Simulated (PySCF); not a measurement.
**C₄H₁₂Si₂: NMR shielding calculation**

The run: NMR shielding calculation of C₄H₁₂Si₂. Method and program: GIAO PBE0/pcSseg-0 NMR shielding, non-relativistic, gas phase (PySCF 2.14.0).

Some settings of this run were made unusual or wrong on purpose. The geometry comes from this level: GFN2-xTB, altered. Figures and captions count atoms from 1; the log counts them from 0 in places.

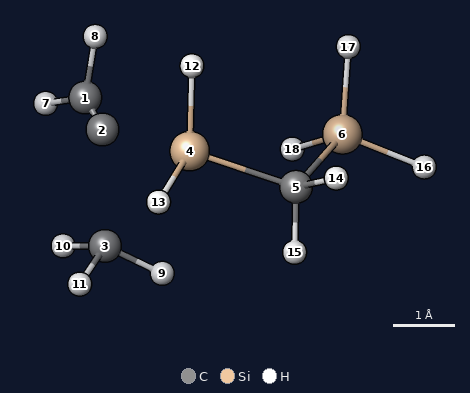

Fig. 1: The structure as given in the input (ball-and-stick view, seen at a tilt; atoms are numbered from 1 in the order of the input). Sticks are drawn by distance; a stretched bond gets none, so the picture shows separate pieces.

**Outcome**

- outcome: converged
- total energy: −734.745043 hartree
- HOMO: −4.91 eV
- LUMO: −0.48 eV
- dipole moment: 0.51 D
- isotropic shielding, C: 98.7 to 211.5 ppm
- isotropic shielding, Si: 360.8 to 461.4 ppm
- isotropic shielding, H: 22.7 to 33.7 ppm
- hardware: 1 CPU thread, shared host
- wall time: 13 s
- peak memory: 0.57 GiB

Some settings of this run were drawn to be unusual or wrong. It converged; results that depend on the unusual settings are not reference values.

**Input**
```
{"job": {"kind": "nmr", "xc": "PBE0", "basis": "pcSseg-0", "pop": false, "scf": {"damp": 2.0, "max_cycle": 82}}, "charge": 0, "multiplicity": 1}
C     -1.488605     1.342601     1.161842
C     -1.364924     0.785266     0.825245
C     -2.017613    -0.113046    -0.747572
Si     0.104995    -0.989605     1.014091
C      1.450765    -1.062919    -0.330613
Si     2.228625     0.607097    -0.793989
H     -2.251635     2.044622     0.856633
H     -0.939297     1.603116     2.050850
H     -1.347968    -0.178446    -1.604794
H     -2.780168     0.635422    -0.957677
H     -2.500672    -1.082856    -0.632375
H      0.686128    -0.562471     2.291683
H     -0.493658    -2.326127     1.178322
H      2.238539    -1.736939     0.005984
H      1.031739    -1.519686    -1.227941
H      3.254864     0.396678    -1.822202
H      2.850607     1.211444     0.385537
H      1.205836     1.509502    -1.328085
```

The first line tells a small driver script what to run in PySCF; the rest is the geometry in Å.

Run as:
```bash
OMP_NUM_THREADS=1 python <driver script> task.json out
```

**Output**
```
damping 2.00 in the first 6 cycles
final grid: 133152 points
cycle   1  E = -734.3551982448  dE =  2.624e+00  |g| = 1.205e+00  |ddm| = 4.673e+00
cycle   2  E = -726.1392816852  dE =  8.216e+00  |g| = 4.929e+00  |ddm| = 6.476e+00
cycle   3  E = -638.3863134450  dE =  8.775e+01  |g| = 8.171e+00  |ddm| = 6.318e+02
cycle   4  E = -449.6892182413  dE =  1.887e+02  |g| = 8.480e+00  |ddm| = 4.080e+03
cycle   5  E = -317.5146705966  dE =  1.322e+02  |g| = 5.605e+00  |ddm| = 1.196e+02
cycle   6  E = -499.2421545752  dE = -1.817e+02  |g| = 4.569e+00  |ddm| = 4.727e+03
cycle   7  E = -316.6750939911  dE =  1.826e+02  |g| = 5.827e+00  |ddm| = 9.986e+02
cycle   8  E = -696.8691099005  dE = -3.802e+02  |g| = 7.410e+00  |ddm| = 9.902e+02
cycle   9  E = -720.9262046426  dE = -2.406e+01  |g| = 4.795e+00  |ddm| = 1.251e+01
cycle  10  E = -729.4368562627  dE = -8.511e+00  |g| = 3.789e+00  |ddm| = 8.570e+00
cycle  11  E = -733.1138106026  dE = -3.677e+00  |g| = 2.470e+00  |ddm| = 7.371e+00
cycle  12  E = -731.5548338372  dE =  1.559e+00  |g| = 2.616e+00  |ddm| = 1.118e+01
cycle  13  E = -732.1165914019  dE = -5.618e-01  |g| = 2.436e+00  |ddm| = 1.319e+01
cycle  14  E = -731.9424434020  dE =  1.741e-01  |g| = 2.424e+00  |ddm| = 3.485e+00
cycle  15  E = -695.4290118811  dE =  3.651e+01  |g| = 6.501e+00  |ddm| = 2.117e+01
cycle  16  E = -732.3198372427  dE = -3.689e+01  |g| = 2.029e+00  |ddm| = 2.410e+01
cycle  17  E = -734.6720938095  dE = -2.352e+00  |g| = 3.810e-01  |ddm| = 6.919e+00
cycle  18  E = -734.7118775109  dE = -3.978e-02  |g| = 3.012e-01  |ddm| = 1.884e+00
cycle  19  E = -734.7396419013  dE = -2.776e-02  |g| = 1.340e-01  |ddm| = 8.839e-01
cycle  20  E = -734.7448377198  dE = -5.196e-03  |g| = 2.323e-02  |ddm| = 2.526e-01
cycle  21  E = -734.7450065202  dE = -1.688e-04  |g| = 1.087e-02  |ddm| = 8.904e-02
cycle  22  E = -734.7450395868  dE = -3.307e-05  |g| = 3.601e-03  |ddm| = 4.495e-02
cycle  23  E = -734.7450429417  dE = -3.355e-06  |g| = 8.816e-04  |ddm| = 5.816e-03
cycle  24  E = -734.7450431475  dE = -2.058e-07  |g| = 2.746e-04  |ddm| = 1.773e-03
cycle  25  E = -734.7450431752  dE = -2.767e-08  |g| = 7.510e-05  |ddm| = 9.993e-04
cycle  26  E = -734.7450431772  dE = -2.044e-09  |g| = 2.146e-05  |ddm| = 2.491e-04
cycle  27  E = -734.7450431774  dE = -1.896e-10  |g| = 3.271e-06  |ddm| = 5.843e-05
converged SCF energy = -734.7450431774

GIAO shielding tensors (ppm)
atom      isotropic    diamagn.    paramagn.     s11        s22        s33       span
  0 C      121.112     290.846    -169.734    -14.719    112.000    266.055    280.775
  1 C       98.666     276.333    -177.667    -51.432    131.407    216.023    267.456
  2 C      123.032     249.495    -126.463     58.993    112.795    197.307    138.314
  3 Si     360.775     878.752    -517.977    265.589    360.613    456.124    190.535
  4 C      211.485     259.944     -48.460    197.336    209.770    227.348     30.013
  5 Si     461.404     879.555    -418.151    425.987    428.978    529.247    103.260
  6 H       23.321      27.891      -4.570     19.096     19.543     31.325     12.229
  7 H       22.676      27.278      -4.602     16.064     20.837     31.127     15.063
  8 H       30.500      31.170      -0.669     27.215     30.505     33.781      6.566
  9 H       32.725      31.331       1.394     28.928     32.727     36.520      7.592
 10 H       30.662      30.859      -0.197     27.482     30.312     34.191      6.709
 11 H       29.411      31.050      -1.638     25.031     28.903     34.300      9.268
 12 H       28.116      30.972      -2.856     25.327     26.417     32.603      7.276
 13 H       33.716      33.885      -0.170     27.134     30.259     43.755     16.621
 14 H       33.728      33.478       0.251     28.721     30.722     41.742     13.020
 15 H       29.180      29.727      -0.547     25.022     26.872     35.648     10.626
 16 H       29.440      29.721      -0.281     25.773     27.726     34.821      9.048
 17 H       29.490      29.310       0.180     25.438     29.116     33.916      8.479
```

Hardware used: one thread of Intel Xeon at 2.6 GHz. The machine was shared with other jobs.
